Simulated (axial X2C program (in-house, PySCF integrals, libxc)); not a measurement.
**RaLi⁻: relativistic diatomic calculation**

System: RaLi⁻, single determinant with Ω = 1 (not the lowest found).
Method: PBE0, two-component X2C with atomic mean-field Coulomb and Gaunt terms, Ra dyall-acv3z, Li dyall-av3z (cores contracted) (axial X2C program (in-house, PySCF integrals, libxc)).

**The input**
```
{"zs": [88, 3], "q": -1, "bas": ["dyall-acv3z", "dyall-av3z"], "levels": ["PBE0", "HF", "B97-3"], "cc": true, "r0": 3.34, "thr": -2.0, "nmax": 90, "npts": 10, "nst": 2, "ntry": 6}
```

The line is the task of a batch: nuclear charges, charge, bases, the levels to run, a first guess of the distance and further settings. This report covers PBE0 with spin-orbit coupling. The log is that of the reference distance 4.157 Å, started from orbitals converged before.

Hardware: 1 thread of Arm Neoverse V1, 24 GiB of memory available, shared host.

The run was one of a batch that the task file lists, launched with:
```bash
python <driver script> task.json out
```

**Output**
```
two-component X2C + atomic mean field  PBE0
basis functions 246  fitting functions 1210  grid points 5091
iter        total energy     max residual
   1     -25006.822063887     4.64e-06
   2     -25006.822063907     4.79e-06
   3     -25006.822063914     3.32e-06
   4     -25006.822063936     1.83e-06
   5     -25006.822063947     1.19e-06
   6     -25006.822063950     8.42e-07
   7     -25006.822063951     6.15e-07
converged
one-electron -34067.91658244  Coulomb 9503.25032117  exact exchange -110.71966141  xc functional -339.02169505  nuclear repulsion 33.60663548  atomic mean-field constant -26.02108171
```

**The points of the curve**

| R (Å) | E (hartree) | dipole (D; origin at the first atom, positive when the second is positive) | highest filled (eV) | lowest empty (eV) |
| --- | --- | --- | --- | --- |
| 3.908 | −25006.822138 | −18.12 | 0.42 | 0.79 |
| 4.032 | −25006.822139 | −20.59 | 0.41 | 0.82 |
| 4.157 | −25006.822064 | −19.80 | 0.41 | 0.84 |
| 4.303 | −25006.821821 | −18.30 | 0.42 | 0.86 |
| 4.448 | −25006.821455 | −15.91 | 0.44 | 0.90 |

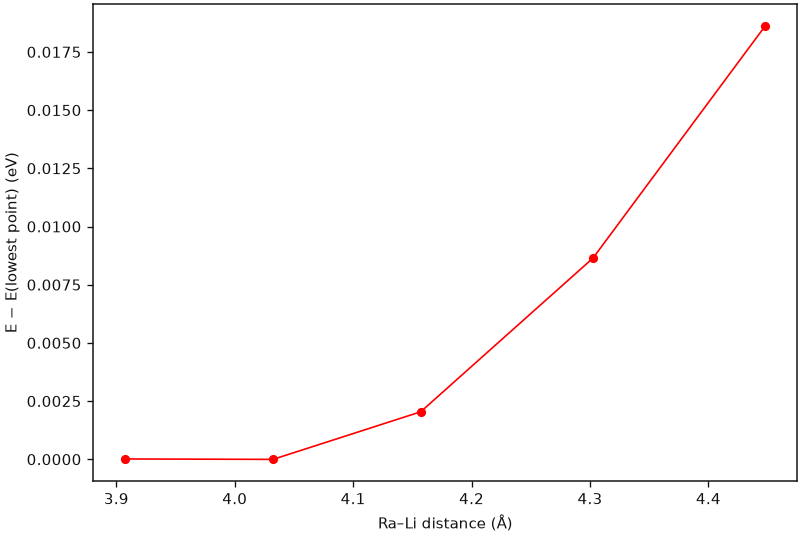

**Figure 1.** Energy at 5 bond lengths, for one set of occupations held fixed; the line joins the points. The lowest point is at 4.03 Å; the points are too few or too rough near it for spectroscopic constants. The lowest point lies 0.04 eV below Ra + Li⁻.

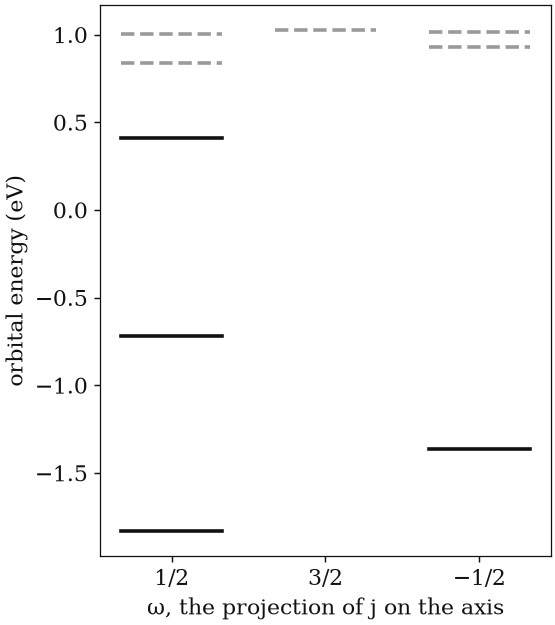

**Figure 2.** Orbital energies near the frontier at 4.16 Å, filled (solid) and empty (dashed). The highest filled spinor (1/2; 45 % Li p, 22 % Ra p) lies at 0.41 eV, the lowest empty one (1/2; 50 % Li p, 32 % Ra p) at 0.84 eV. A filled level above zero is held only by the finite basis .

**Results in brief**

- outcome: converged; a filled level lies above zero
- wall time: 13 s

**Notes**

The highest filled level (PBE0, up to 0.44 eV) lies above zero. That is common for anions, where the functional's self-interaction leaves the outer electrons unbound; only the finite basis holds them, so such levels depend on it. To bear in mind: 5 of the 10 points asked for were kept.
